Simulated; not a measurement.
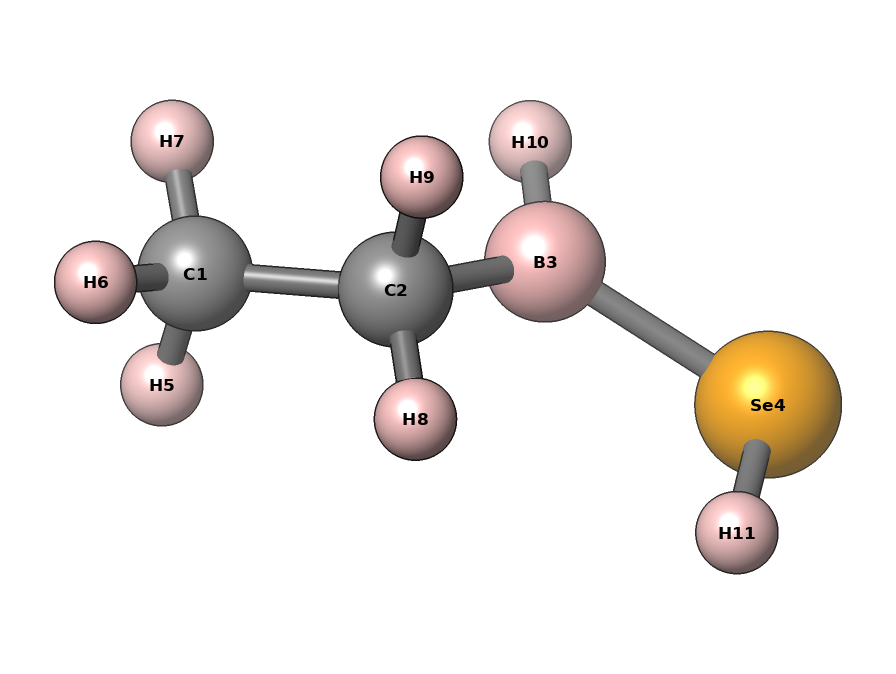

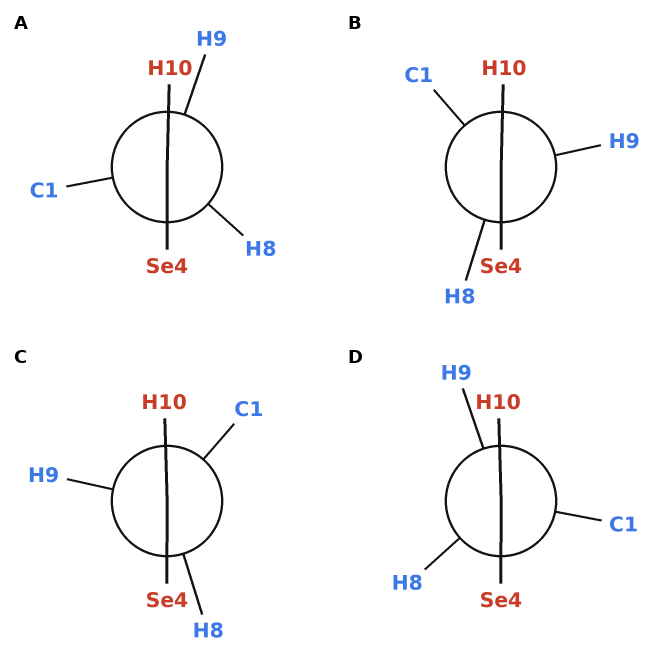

Atoms fade into the background with distance from the viewer. Bonds that would overlap in a projection are set slightly apart. The geometry was computed by an optimisation with PBE0-D4/def2-TZVP. No frequency run is at hand to confirm it as a minimum.

> Which Newman projection shows the view along B3–C2, with B3 in front?

C. The torsion angle Se4–B3–C2–C1 is −139°, anticlinal.

The PBE0-D4/def2-TZVP relaxation behind this (11 atoms in its input) took 18 s on 4 threads of Arm Neoverse V1. The host was shared, so the time is rough. The program was a development build.
